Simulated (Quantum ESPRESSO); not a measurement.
# CrTe: energy over the lowest, ferro ++ against volume, fitted and tested on a withheld row

System: CrTe, 2 Cr and 2 Te in the cell, space group P6_3/mmc. From the study “CrTe: magnetism against volume”.

Method: PBE; plane waves with GBRV 1.5 PBE potentials (Quantum ESPRESSO 7.5). Settings shared by all rows: cutoff 544.23 eV, 10×10×6 k-mesh, fermi-dirac occupations, smearing width 0.05 eV.

Computed values, one withheld:

```
volume (factor)  energy over the lowest, ferro ++ (meV an atom)
           0.88                                           164.9
           0.91                                               ?
           0.94                                            78.2
           0.97                                            49.0
              1                                            27.6
           1.03                                            13.0
           1.06                                             4.1
           1.09                                             0.0
           1.12                                             1.5
```

Q: Fit the rows given and predict the energy over the lowest, ferro ++ at volume = 0.91 factor.

**Law.** Energy against volume follows the Birch–Murnaghan form, which is a polynomial in the Eulerian strain: third order, a cubic in t = (V/1)^(−2/3) − 1. In symbols, E = c0 + c1 t + c2 t² + c3 t³, with energy over the lowest, ferro ++ in meV an atom.

**Fit.** Least squares on 8 rows gives c0 = 27.547, c1 = 897.454, c2 = 7326.51 and c3 = -694.411.

```
volume (factor)          t  computed     fit  computed − fit
           0.88   0.088959     164.9  164.87            0.03
           0.94   0.042113      78.2   78.28           -0.08
           0.97   0.020514      49.0   49.03           -0.03
              1          0      27.6   27.55            0.05
           1.03  -0.019513      13.0   12.83            0.17
           1.06  -0.038101       4.1    4.03            0.07
           1.09  -0.055833       0.0    0.40           -0.40
           1.12  -0.072769       1.5    1.30            0.20
```

The slope vanishes at t = -0.06072, so the minimum lies at V = 1 × (1 + t)^(−3/2) = 1.099. That is the minimum of this magnetic state alone.

Shape and fractional positions are held, so this modulus can lie above that of a cell free to relax.

**Prediction.** At volume = 0.91 factor, t = 0.064892, so the law predicts 116.45 meV an atom. The computed value is 115.9 meV an atom, 0.55 below the prediction. The row lies between fitted rows, so this is an interpolation. The miss is 3.1 times the rms residual of the fit, 0.17.

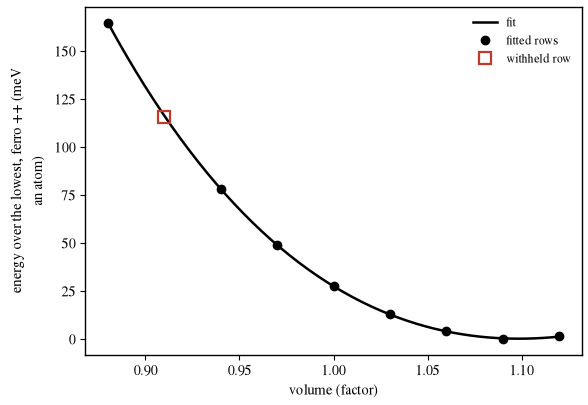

The rows, the fitted law and the withheld row.

Wall times in the study that this comes from, which may hold more runs than are used here (Quantum ESPRESSO's pw.x, SCF, CrTe, 4 atoms, k-mesh 10×10×6, cutoff 544.2 eV), all on 4 MPI ranks of Intel Xeon at 2.60GHz (Ice Lake), shared host:

| level | runs | wall time |
| --- | --- | --- |
| PBE, spin-polarised | 18 | 33 to 48 s each |
| PBE | 9 | 15 to 20 s each |

[Logs and program files are shortened in this print: banners, set-up blocks, solver, clock and traceback lines can be left out without a mark of their own.]

[Logs are printed without paths, hosts, clocks, repeated set-up lines and the standing remarks that a program may print on its own settings, such as how far it seeks lower states.]

[Hosts, paths, dates, database ids (printed as entryN), source tags and the programs' standing remarks are cut or masked in the printed files.]

[Where a cell is said to come from a database of computed structures, the database is the Materials Project.]
